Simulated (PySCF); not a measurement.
# Run report: Si$_{2}$PH$_{7}$, geometry relaxation

System: Si$_{2}$PH$_{7}$, SMILES [SiH3]P[SiH3].
Method: PBE0-D3(BJ)/def2-SVP geometry optimisation, gas phase (PySCF 2.14.0).

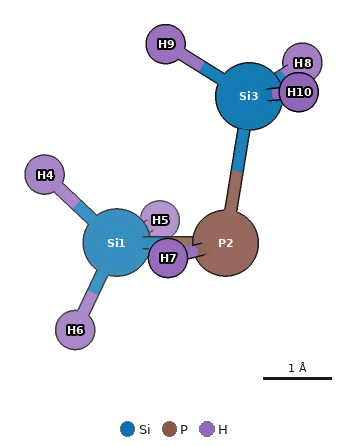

The input geometry (ball-and-stick view, seen at a tilt; atoms are numbered from 1 in the order of the input).

Input file
```
{"job": {"xc": "PBE0", "basis": "def2-SVP", "d3": "d3bj", "grid": 2, "kind": "geom", "shake": 0.01}, "charge": 0, "multiplicity": 1}
Si     1.740964     0.274362     0.172308
P      0.138806    -1.250407    -0.143803
Si    -1.768064    -0.101985     0.126021
H      1.436330     1.590975    -0.457385
H      1.854740     0.467734     1.601492
H      2.947059    -0.222239    -0.422004
H      0.159797    -1.167936    -1.517969
H     -1.915198     0.073398     1.569721
H     -1.728920     1.220576    -0.494827
H     -2.823962    -0.910060    -0.432082
```

The first line tells a small driver script what to run in PySCF; the rest is the geometry in Å.

Run as:
```bash
OMP_NUM_THREADS=1 python <driver script> task.json out
```

What the program printed
```
step   0  E = -923.87293415  max force = 0.024090
step   1  E = -923.87906095  max force = 0.005141
step   2  E = -923.87939563  max force = 0.001245
step   3  E = -923.87943586  max force = 0.000504
step   4  E = -923.87945421  max force = 0.000488
step   5  E = -923.87947623  max force = 0.000655
step   6  E = -923.87949311  max force = 0.000552
step   7  E = -923.87950295  max force = 0.000317
optimisation converged
```

Trajectory as extended XYZ (Å, eV, eV/Å), 8 frames, from step=0 to step=7
```
10
Properties=species:S:1:pos:R:3:forces:R:3 step=0 energy=-25139.86304
Si    1.7410    0.2744    0.1723   -1.1634   0.5979  -0.3702
P     0.1388   -1.2504   -0.1438    0.0149  -0.6574   1.0106
Si   -1.7681   -0.1020    0.1260    0.9899   0.1603   0.1821
H     1.4363    1.5910   -0.4574   -0.0251   0.1367  -0.0350
H     1.8547    0.4677    1.6015    0.2121   0.1058   0.9073
H     2.9471   -0.2222   -0.4220    1.0592  -0.4957  -0.3829
H     0.1598   -1.1679   -1.5180    0.0072   0.0432  -1.2388
H    -1.9152    0.0734    1.5697   -0.2101   0.0461   0.6016
H    -1.7289    1.2206   -0.4948   -0.0911   0.5855  -0.3283
H    -2.8240   -0.9101   -0.4321   -0.7934  -0.5224  -0.3462
10
Properties=species:S:1:pos:R:3:forces:R:3 step=1 energy=-25140.02976
Si    1.6851    0.2960    0.1514    0.1156  -0.0310   0.0151
P     0.1721   -1.3466   -0.1954   -0.0053   0.0635  -0.1864
Si   -1.6840   -0.0956    0.1187   -0.1555  -0.0314  -0.0224
H     1.3608    1.6108   -0.4830   -0.0447  -0.0184  -0.0191
H     1.8398    0.4960    1.6220   -0.0823   0.0005   0.0338
H     2.9835   -0.2004   -0.3806    0.1045   0.0087  -0.0669
H     0.1803   -1.2308   -1.6335   -0.0194   0.0358   0.2644
H    -1.8790    0.0901    1.5888    0.0675   0.0083  -0.0098
H    -1.6740    1.2467   -0.5435    0.0708  -0.0169   0.0089
H    -2.8391   -0.8745   -0.4136   -0.0511  -0.0191  -0.0175
10
Properties=species:S:1:pos:R:3:forces:R:3 step=2 energy=-25140.03887
Si    1.6946    0.2908    0.1497    0.0599  -0.0168   0.0261
P     0.1711   -1.3451   -0.1937    0.0062  -0.0033  -0.0402
Si   -1.6918   -0.1012    0.1159   -0.0640  -0.0150   0.0056
H     1.3504    1.5987   -0.4886   -0.0124  -0.0056  -0.0131
H     1.8225    0.4924    1.6241   -0.0284   0.0054   0.0012
H     3.0050   -0.1888   -0.3841   -0.0056   0.0133  -0.0086
H     0.1741   -1.2119   -1.6190   -0.0072   0.0105   0.0260
H    -1.8650    0.0903    1.5870    0.0161   0.0117   0.0016
H    -1.6578    1.2391   -0.5474    0.0248  -0.0024  -0.0025
H    -2.8574   -0.8726   -0.4126    0.0107   0.0022   0.0040
10
Properties=species:S:1:pos:R:3:forces:R:3 step=3 energy=-25140.03996
Si    1.6939    0.2880    0.1504    0.0087  -0.0004   0.0129
P     0.1715   -1.3484   -0.1996    0.0076  -0.0259  -0.0044
Si   -1.6903   -0.1031    0.1168   -0.0079   0.0016   0.0106
H     1.3402    1.5913   -0.4927    0.0018  -0.0012  -0.0061
H     1.8042    0.4919    1.6259   -0.0069   0.0046  -0.0028
H     3.0096   -0.1809   -0.3798   -0.0077   0.0045   0.0051
H     0.1715   -1.2068   -1.6220   -0.0040   0.0091  -0.0166
H    -1.8509    0.0939    1.5885    0.0013   0.0072  -0.0005
H    -1.6436    1.2353   -0.5492    0.0019  -0.0003  -0.0034
H    -2.8606   -0.8697   -0.4068    0.0051   0.0009   0.0052
10
Properties=species:S:1:pos:R:3:forces:R:3 step=4 energy=-25140.04046
Si    1.6909    0.2860    0.1509   -0.0164   0.0066   0.0005
P     0.1725   -1.3528   -0.2084    0.0052  -0.0251   0.0014
Si   -1.6865   -0.1044    0.1181    0.0177   0.0069   0.0072
H     1.3346    1.5863   -0.4971    0.0068   0.0001  -0.0023
H     1.7855    0.4925    1.6270    0.0025   0.0028  -0.0013
H     3.0120   -0.1758   -0.3709   -0.0006  -0.0019   0.0095
H     0.1695   -1.2026   -1.6299   -0.0022   0.0093  -0.0157
H    -1.8359    0.0979    1.5903   -0.0029   0.0026  -0.0002
H    -1.6352    1.2324   -0.5509   -0.0082  -0.0006  -0.0036
H    -2.8618   -0.8678   -0.3976   -0.0019  -0.0006   0.0046
10
Properties=species:S:1:pos:R:3:forces:R:3 step=5 energy=-25140.04106
Si    1.6854    0.2833    0.1511   -0.0322   0.0096  -0.0120
P     0.1741   -1.3593   -0.2259   -0.0002  -0.0102   0.0012
Si   -1.6798   -0.1066    0.1203    0.0337   0.0070   0.0013
H     1.3323    1.5800   -0.5062    0.0083   0.0002   0.0009
H     1.7534    0.4944    1.6279    0.0094   0.0004   0.0014
H     3.0162   -0.1715   -0.3503    0.0073  -0.0081   0.0112
H     0.1662   -1.1926   -1.6462    0.0003   0.0076  -0.0043
H    -1.8093    0.1038    1.5933   -0.0041  -0.0030   0.0006
H    -1.6291    1.2274   -0.5544   -0.0143  -0.0017  -0.0036
H    -2.8638   -0.8671   -0.3781   -0.0081  -0.0018   0.0033
10
Properties=species:S:1:pos:R:3:forces:R:3 step=6 energy=-25140.04152
Si    1.6807    0.2812    0.1505   -0.0269   0.0061  -0.0141
P     0.1755   -1.3630   -0.2461   -0.0047   0.0079  -0.0017
Si   -1.6740   -0.1091    0.1225    0.0284   0.0022  -0.0023
H     1.3387    1.5754   -0.5175    0.0055  -0.0003   0.0014
H     1.7216    0.4975    1.6276    0.0092  -0.0008   0.0025
H     3.0213   -0.1726   -0.3242    0.0087  -0.0094   0.0083
H     0.1630   -1.1779   -1.6645    0.0021   0.0040   0.0058
H    -1.7818    0.1081    1.5963   -0.0022  -0.0055   0.0010
H    -1.6329    1.2220   -0.5587   -0.0121  -0.0020  -0.0027
H    -2.8666   -0.8700   -0.3545   -0.0080  -0.0021   0.0018
10
Properties=species:S:1:pos:R:3:forces:R:3 step=7 energy=-25140.04179
Si    1.6790    0.2804    0.1494   -0.0092  -0.0001  -0.0064
P     0.1760   -1.3619   -0.2628   -0.0055   0.0163  -0.0037
Si   -1.6717   -0.1112    0.1241    0.0101  -0.0027  -0.0020
H     1.3524    1.5735   -0.5280    0.0012  -0.0006   0.0002
H     1.7000    0.5013    1.6264    0.0039  -0.0005   0.0014
H     3.0262   -0.1795   -0.3008    0.0043  -0.0057   0.0025
H     0.1608   -1.1620   -1.6793    0.0023   0.0001   0.0082
H    -1.7621    0.1094    1.5986    0.0006  -0.0040   0.0007
H    -1.6457    1.2178   -0.5619   -0.0046  -0.0012  -0.0011
H    -2.8694   -0.8761   -0.3341   -0.0032  -0.0015   0.0003
```

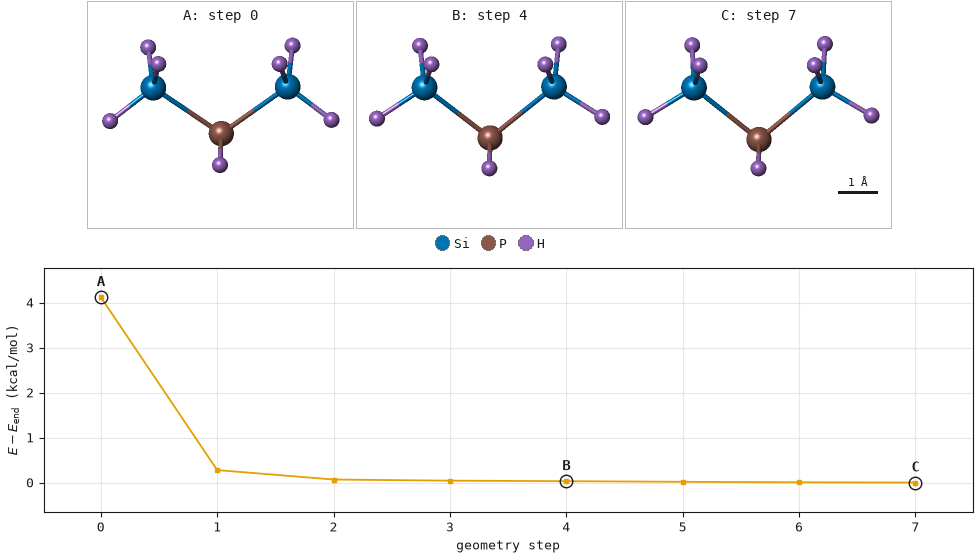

Frames of the relaxation (ball-and-stick view, seen at a tilt) above the curves, on which the letters mark them (steps are counted from 0).

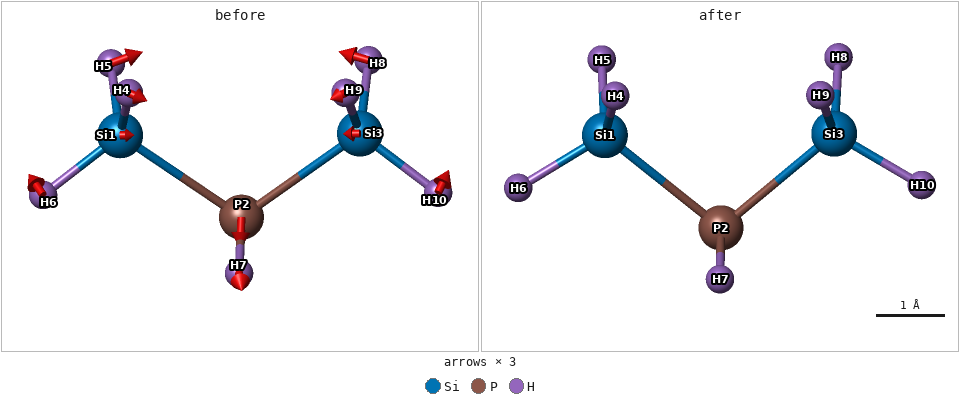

Before (left) and after (right) the relaxation, at one scale (ball-and-stick view, seen at a tilt). The red arrows give the displacements, magnified 3 times. The atom that moves furthest after the best rigid fit is H5 (0.17 Å). By element the largest moves are H 0.17 Å, P 0.16 Å, Si 0.09 Å. Distances before and after: Si1–H6 1.433 → 1.493 Å, P2–H7 1.377 → 1.431 Å, Si3–H10 1.442 → 1.493 Å, Si1–H5 1.447 → 1.494 Å. Among the angles that change: Si1–P2–Si3 104.1° → 96.3°, H5–Si1–H6 112.9° → 109.3°, H8–Si3–H10 112.1° → 109.3°. The energy falls by 4.12 kcal/mol in 7 geometry steps. Largest force component: 1.2 eV/Å at the start, 0.016 eV/Å at the end. (Atoms are counted from 1 in the order of the input.)

Summary

```json
{"quantity": "outcome", "value": "converged"}
{"quantity": "total energy", "value": "−923.879503 hartree"}
{"quantity": "dipole moment", "value": "0.83 D"}
{"quantity": "point group", "value": "Cs"}
{"quantity": "hardware", "value": "1 CPU thread, shared host"}
{"quantity": "wall time", "value": "25 s"}
{"quantity": "peak memory", "value": "0.46 GiB"}
```

Hardware: one thread of Intel Xeon at 2.6 GHz. The machine was shared with other jobs.
